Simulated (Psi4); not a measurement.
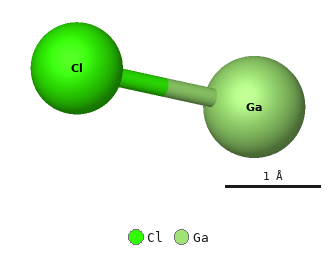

*The structure (ball-and-stick view, seen at an oblique angle). Sticks mark near contacts.*

Bond lengths as drawn: Cl–Ga 2.22 Å.

**Energy and gradient calculation of GaCl**

GaCl, computed with HSE06/cc-pVTZ, RKS (Psi4 1.11).

The run did not end well. The geometry comes from this level: PBE0-D4/def2-TZVP.

**Input file (clga.py)**
```python
import psi4

psi4.set_memory(2200000000)
psi4.set_num_threads(1)
psi4.core.set_output_file('psi4.out', False)

molecule = psi4.geometry("""
0 1
Cl     0.000000     0.000000    -0.023560
Ga     0.000000     0.000000     2.192160
units angstrom
symmetry c1
no_reorient
no_com
""")

options = {'puream': True, 'e_convergence': 1e-09, 'd_convergence': 1e-08, 'scf_type': 'pk', 'dft_radial_points': 99, 'dft_spherical_points': 590}
psi4.set_options(options)

energy_value = psi4.gradient("hse06/cc-pVTZ", molecule=molecule)
print('gradient / Eh bohr^-1')
print(energy_value.np.round(6))
```

Hardware: 1 thread of Intel Xeon @ 2.50GHz (Skylake/Cascade Lake), 189 GiB of memory available, shared host.

Command:
```bash
python clga.py
```

**Log**
```
gradient() will perform analytic gradient computation.

   => Loading Basis Set <=

    Name: CC-PVTZ
    Role: ORBITAL
    Keyword: BASIS

         ---------------------------------------------------------
                                   SCF
                              RKS Reference
                        1 Threads,   2098 MiB Core
         ---------------------------------------------------------

  ==> Geometry <==

    Molecular point group: c1
    Full point group: C_inf_v

    Geometry (in Angstrom), charge = 0, multiplicity = 1:

       Center              X                  Y                   Z               Mass
    ------------   -----------------  -----------------  -----------------  -----------------
         CL           0.000000000000     0.000000000000    -0.023560000000    34.968852682000
         GA           0.000000000000     0.000000000000     2.192160000000    68.925573500000

  Running in c1 symmetry.

  Rotational constants: A = ************  B =      0.05089  C =      0.05089 [cm^-1]
  Rotational constants: A = ************  B =   1525.69198  C =   1525.69198 [MHz]
  Nuclear repulsion =  125.862649623187977

  Charge       = 0
  Multiplicity = 1
  Electrons    = 48
  Nalpha       = 24
  Nbeta        = 24

  ==> Algorithm <==

  SCF Algorithm Type is PK.
  DIIS enabled.
  MOM disabled.
  Fractional occupation disabled.
  Guess Type is SAD.
  Energy threshold   = 1.00e-09
  Density threshold  = 1.00e-08
  Integral threshold = 1.00e-12

  ==> Primary Basis <==

  Basis Set: CC-PVTZ
    Blend: CC-PVTZ
    Number of shells: 27
    Number of basis functions: 77
    Number of Cartesian functions: 88
    Spherical Harmonics?: true
    Max angular momentum: 3

  ==> DFT Potential <==

   => LibXC <=

    Version 7.1.2

   => Composite Functional: HSE06 <=

    HSE06 Hyb-GGA Exchange-Correlation Functional

    Deriv               =              1
    GGA                 =           TRUE
    Meta                =          FALSE

    Exchange Hybrid     =           TRUE
    MP2 Hybrid          =          FALSE

   => Exchange Functionals <=

    1.0000   short-range part of the PBE (default w=0 gives PBEh) [omega = 0.1100]
    -0.2500   short-range part of the PBE (default w=0 gives PBEh) [omega = 0.1100]

   => Exact (HF) Exchange <=

    -0.2500            HF,LR [omega = 0.1100]
    0.2500               HF

   => Correlation Functionals <=

    1.0000   Perdew, Burke & Ernzerhof

   => LibXC Density Thresholds  <==

    XC_HYB_GGA_XC_HSE06:  1.00E-15

   => Molecular Quadrature <=

    Radial Scheme          =       TREUTLER
    Pruning Scheme         =           NONE
    Nuclear Scheme         =       TREUTLER

    Blocking Scheme        =         OCTREE
    BS radius alpha        =              1
    Pruning alpha          =              1
    Radial Points          =             99
    Spherical Points       =            590
    Total Points           =         109372
    Total Blocks           =            944
    Max Points             =            256
    Max Functions          =             77
    Weights Tolerance      =       1.00E-15

  ==> Integral Setup <==

  Using in-core PK algorithm.
   Calculation information:
      Number of atoms:                   2
      Number of AO shells:              27
      Number of primitives:            179
      Number of atomic orbitals:        88
      Number of basis functions:        77

      Integral cutoff                 1.00e-12
      Number of threads:                 1

  Performing in-core PK
  Using 13531518 doubles for integral storage.
  We computed 71527 shell quartets total.
  Whereas there are 71631 unique shell quartets.

  Computing range-separated integrals for PK
  We computed 71527 wK shell quartets total.
  Whereas there are 71631 wK unique shell quartets.

  ==> DiskJK: Disk-Based J/K Matrices <==

    J tasked:                  Yes
    K tasked:                  Yes
    wK tasked:                 Yes
    Omega:               1.100E-01
    Memory [MiB]:             1353
    Schwarz Cutoff:          1E-12

  Cached 100.0% of DFT collocation blocks in 0.215 [GiB].

  Minimum eigenvalue in the overlap matrix is 3.1645178599E-03.
  Reciprocal condition number of the overlap matrix is 9.1053932978E-04.
    Using symmetric orthogonalization.

  ==> Pre-Iterations <==

  SCF Guess: Superposition of Atomic Densities via on-the-fly atomic UHF (no occupation information).

   -------------------------
    Irrep   Nso     Nmo
   -------------------------
     A         77      77
   -------------------------
    Total      77      77
   -------------------------

  ==> Iterations <==

                        Total Energy        Delta E     RMS |[F,P]|

   @RKS iter SAD: -2381.06506370934312   -2.38107e+03   0.00000e+00
   @RKS iter   1: -2383.61525165023386   -2.55019e+00   2.44312e-02 DIIS/ADIIS
   @RKS iter   2: -2366.84846151164083    1.67668e+01   1.11672e-01 ADIIS
   @RKS iter   3: -2384.04934379915176   -1.72009e+01   2.35447e-02 DIIS/ADIIS
   @RKS iter   4: -2384.78630864749584   -7.36965e-01   9.23049e-04 DIIS/ADIIS
   @RKS iter   5: -2384.78663291124849   -3.24264e-04   7.20858e-04 DIIS/ADIIS
   @RKS iter   6: -2384.78796114887200   -1.32824e-03   2.08859e-04 DIIS/ADIIS
   @RKS iter   7: -2384.78815634662715   -1.95198e-04   1.36329e-05 DIIS
   @RKS iter   8: -2384.78815686292546   -5.16298e-07   1.50405e-06 DIIS
   @RKS iter   9: -2384.78815686973348   -6.80802e-09   5.35515e-07 DIIS
   @RKS iter  10: -2384.78815687069982   -9.66338e-10   9.37718e-08 DIIS
   @RKS iter  11: -2384.78815687073438   -3.45608e-11   6.91644e-09 DIIS
  Energy and wave function converged.

  ==> Post-Iterations <==

   Electrons on quadrature grid:
      Ntotal   =   48.0000000761 ; deviation = 7.607e-08

    Orbital Energies [Eh]
    ---------------------

    Doubly Occupied:

       1A   -372.930073     2A   -101.691112     3A    -46.067606
       4A    -40.773087     5A    -40.773087     6A    -40.771312
       7A     -9.488296     8A     -7.217272     9A     -7.215295
      10A     -7.215295    11A     -5.572970    12A     -3.836784
      13A     -3.836784    14A     -3.831030    15A     -0.865820
      16A     -0.862768    17A     -0.862768    18A     -0.858347
      19A     -0.858347    20A     -0.784101    21A     -0.409648
      22A     -0.309947    23A     -0.309947    24A     -0.262123

    Virtual:

      25A     -0.077029    26A     -0.077029    27A      0.007097
      28A      0.065275    29A      0.170558    30A      0.170558
      31A      0.174154    32A      0.176556    33A      0.176556
      34A      0.212703    35A      0.212703    36A      0.237606
      37A      0.382951    38A      0.382951    39A      0.400932
      40A      0.473883    41A      0.473883    42A      0.557372
      43A      0.557372    44A      0.574613    45A      0.841490
      46A      0.841490    47A      0.864865    48A      0.864865
      49A      0.875096    50A      0.915920    51A      0.915921
      52A      0.936320    53A      0.936320    54A      1.011689
      55A      1.059032    56A      1.059032    57A      1.078645
      58A      1.368121    59A      1.881765    60A      1.881765
      61A      1.945250    62A      1.945251    63A      2.008550
      64A      2.008550    65A      2.047990    66A      2.102409
      67A      2.102409    68A      2.135514    69A      2.135514
      70A      2.152792    71A      2.278774    72A      2.278774
      73A      2.388981    74A      2.410585    75A      2.410585
      76A      3.073656    77A      4.856141

    Final Occupation by Irrep:
              A
    DOCC [    24 ]
    NA   [    24 ]
    NB   [    24 ]

  @RKS Final Energy: -2384.78815687073438

   => Energetics <=

    Nuclear Repulsion Energy =            125.8626496231879770
    One-Electron Energy =               -3570.7100895619241783
    Two-Electron Energy =                1138.4595300146752379
    DFT Exchange-Correlation Energy =     -78.4002469466735192
    Empirical Dispersion Energy =           0.0000000000000000
    VV10 Nonlocal Energy =                  0.0000000000000000
    Total Energy =                      -2384.7881568707343831

Computation Completed

Properties will be evaluated at   0.000000,   0.000000,   0.000000 [a0]

Properties computed using the SCF density matrix

 Multipole Moments:

 ------------------------------------------------------------------------------------
     Multipole            Electronic (a.u.)      Nuclear  (a.u.)        Total (a.u.)
 ------------------------------------------------------------------------------------

 L = 1.  Multiply by 2.5417464519 to convert [e a0] to [Debye]
 Dipole X            :         -0.0000000            0.0000000           -0.0000000
 Dipole Y            :         -0.0000000            0.0000000           -0.0000000
 Dipole Z            :       -126.7367212          127.6631696            0.9264484
 Magnitude           :                                                    0.9264484

 ------------------------------------------------------------------------------------

	total time  =        185 seconds =       3.08 minutes

         ------------------------------------------------------------
                                   SCF GRAD
         ------------------------------------------------------------

  ==> Geometry <==

    Molecular point group: c1
    Full point group: C_inf_v

    Geometry (in Angstrom), charge = 0, multiplicity = 1:

       Center              X                  Y                   Z               Mass
    ------------   -----------------  -----------------  -----------------  -----------------
         CL           0.000000000000     0.000000000000    -0.023560000000    34.968852682000
         GA           0.000000000000     0.000000000000     2.192160000000    68.925573500000

  Nuclear repulsion =  125.862649623187977

  ==> Basis Set <==

  Basis Set: CC-PVTZ
    Blend: CC-PVTZ
    Number of shells: 27
    Number of basis functions: 77
    Number of Cartesian functions: 88
    Spherical Harmonics?: true
    Max angular momentum: 3

  ==> DirectJKGrad: Integral-Direct SCF Gradients <==

    Gradient:                    1
    J tasked:                  Yes
    K tasked:                  Yes
    wK tasked:                 Yes
    Omega:               1.100E-01
    Integrals threads:           1
    Schwarz Cutoff:          1E-12
```

**Outcome**

- outcome: stopped at the time limit
- wall time: 4 min
- peak memory: 1.3 GiB

**What went wrong**

The run was cut off by its time limit, so the output is incomplete.
